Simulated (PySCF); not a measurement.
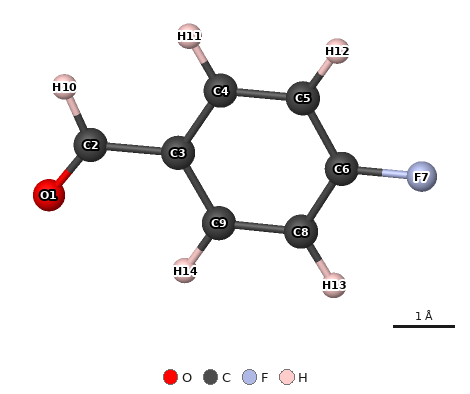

Fig. 1: The input geometry (ball-and-stick view, seen at a tilt; atoms are numbered from 1 in the order of the input). Bond lengths as drawn: C–C 1.38 to 1.47 Å, C–F 1.34 Å, C–H 1.08 to 1.11 Å and C–O 1.20 Å.

Excited-state calculation of C$_{7}$H$_{5}$FO

System: C$_{7}$H$_{5}$FO (4-fluorobenzaldehyde), SMILES O=Cc1ccc(F)cc1.
Method: TDDFT B3LYP/def2-SVPD, vertical, gas phase, core orbitals frozen in the response (PySCF 2.14.0).

The geometry comes from this level: GFN2-xTB.

### The input
```
{"job": {"xc": "B3LYP", "basis": "def2-SVPD", "nstates": 6, "ntriplets": 0, "kind": "uv"}, "charge": 0, "multiplicity": 1}
O      3.074834     0.818655    -0.377931
C      2.350262    -0.115061    -0.149856
C      0.885706    -0.048322    -0.056038
C      0.138692    -1.195755     0.210737
C     -1.237522    -1.127255     0.296986
C     -1.854697     0.100167     0.113513
F     -3.194218     0.169945     0.197615
C     -1.138370     1.256475    -0.152984
C      0.236066     1.174719    -0.236654
H      2.760451    -1.131922     0.011591
H      0.641264    -2.141609     0.350393
H     -1.836581    -2.000487     0.501825
H     -1.660550     2.190252    -0.289145
H      0.833986     2.049725    -0.442218
```

The first line tells a small driver script what to run in PySCF; the rest is the geometry in Å.

Launch command:
```bash
OMP_NUM_THREADS=1 python <driver script> task.json out
```

### What the program printed
```
coarse grid: 12880 points
cycle   1  E = -444.2706465371  dE =  1.608e+00  |g| = 8.700e-01  |ddm| = 1.188e+01
cycle   2  E = -443.6538710521  dE =  6.168e-01  |g| = 1.917e+00  |ddm| = 7.398e+00
cycle   3  E = -444.4155584263  dE = -7.617e-01  |g| = 2.292e-01  |ddm| = 6.394e+00
cycle   4  E = -444.4251396517  dE = -9.581e-03  |g| = 1.060e-01  |ddm| = 7.125e-01
cycle   5  E = -444.4271702184  dE = -2.031e-03  |g| = 3.558e-02  |ddm| = 2.518e-01
cycle   6  E = -444.4275033871  dE = -3.332e-04  |g| = 9.483e-03  |ddm| = 1.155e-01
cycle   7  E = -444.4275250259  dE = -2.164e-05  |g| = 3.064e-03  |ddm| = 3.148e-02
cycle   8  E = -444.4275273082  dE = -2.282e-06  |g| = 8.798e-04  |ddm| = 9.520e-03
final grid: 128128 points
cycle   9  E = -444.5106603245  dE = -4.145e-05  |g| = 7.352e-03  |ddm| = 3.667e-01
cycle  10  E = -444.5106346219  dE =  2.570e-05  |g| = 1.357e-02  |ddm| = 4.418e-02
cycle  11  E = -444.5106714913  dE = -3.687e-05  |g| = 2.006e-03  |ddm| = 2.685e-02
cycle  12  E = -444.5106723071  dE = -8.158e-07  |g| = 4.078e-04  |ddm| = 4.477e-03
cycle  13  E = -444.5106723345  dE = -2.748e-08  |g| = 1.224e-04  |ddm| = 1.109e-03
cycle  14  E = -444.5106723375  dE = -2.909e-09  |g| = 3.066e-05  |ddm| = 4.046e-04
cycle  15  E = -444.5106723376  dE = -1.910e-10  |g| = 1.405e-05  |ddm| = 1.296e-04
```

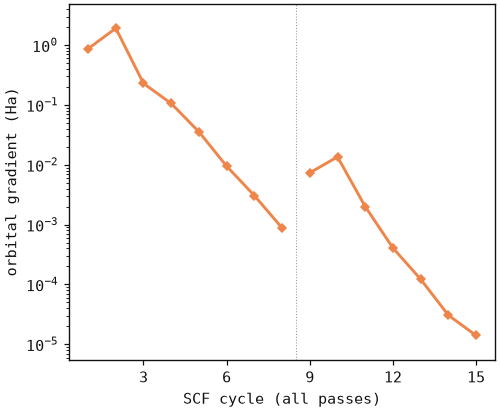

Fig. 2: Convergence of the self-consistent field: orbital gradient against the SCF cycle. The dotted line marks the change from a coarse to the final integration grid. The first 8 cycles use a coarse grid, the final grid takes over at cycle 9, and the field converges after 15 cycles in all.

```
converged SCF energy = -444.5106723376

Static polarisability (au): isotropic 85.189, principal 47.718 89.553 118.295

Singlet excitations
state   eV       nm        f      main configurations
  1   3.7294    332.5   0.00014   H->L 0.97
  2   4.9080    252.6   0.00625   H-2->L 0.73, H-1->L+1 0.26
  3   5.1116    242.6   0.26561   H-1->L 0.92
  4   5.3856    230.2   0.00003   H->L+1 1.00
  5   6.1017    203.2   0.17884   H-1->L+1 0.64, H-2->L 0.24, H-2->L+2 0.09
  6   6.6478    186.5   0.00125   H->L+2 0.94
```

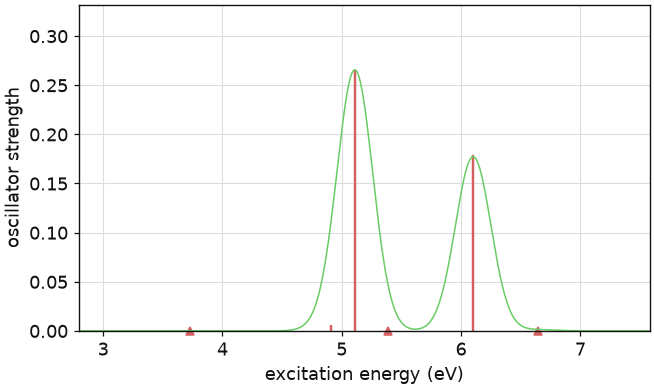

Fig. 3: Computed excitations as sticks (degenerate states added up, dark ones marked on the axis), with a Gaussian envelope of 0.35 eV full width at half maximum, scaled to the tallest. Of the 6 states the lowest lies at 3.73 eV (f = 0.000); the strongest line is at 5.11 eV, or 243 nm (f = 0.266).

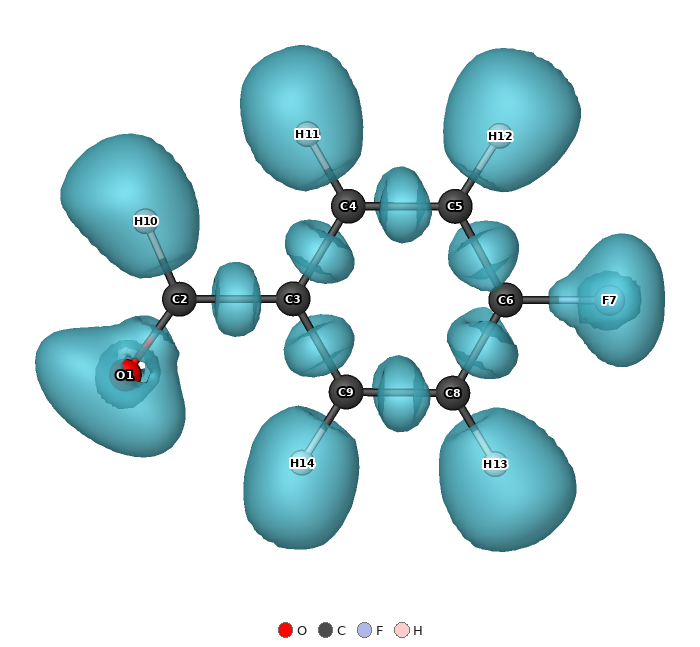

Fig. 4: Isosurface of the ELF at 0.75 (cyan), seen face on. Only the valence region is drawn (cores and ρ < 0.01 e/Å³ removed). Profiles from the grid: C–O (1.20 Å): the ELF peaks at about 0.85 between the atoms (a double or triple bond). C–F (1.34 Å): the ELF peaks at about 0.85 between the atoms (a polar covalent bond).

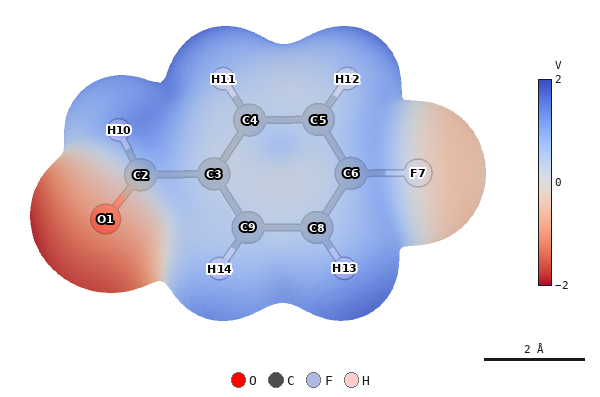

Fig. 5: The electrostatic potential painted on the density surface at 0.004 e/bohr³, seen at a tilt; the colour scale runs from red (negative) to blue (positive). Its dipole moment is 2.35 D.

### Results in brief

```csv
quantity,value
outcome,converged
total energy,−444.510672 hartree
HOMO,−7.48 eV
LUMO,−2.24 eV
dipole moment,2.35 D
mean polarisability,85.19 a.u.
lowest excitation,3.73 eV
hardware,"1 CPU thread, shared host"
wall time,38 s
peak memory,0.95 GiB
```

Hardware used: one thread of Intel Xeon Platinum 8488C. The machine was shared with other jobs.
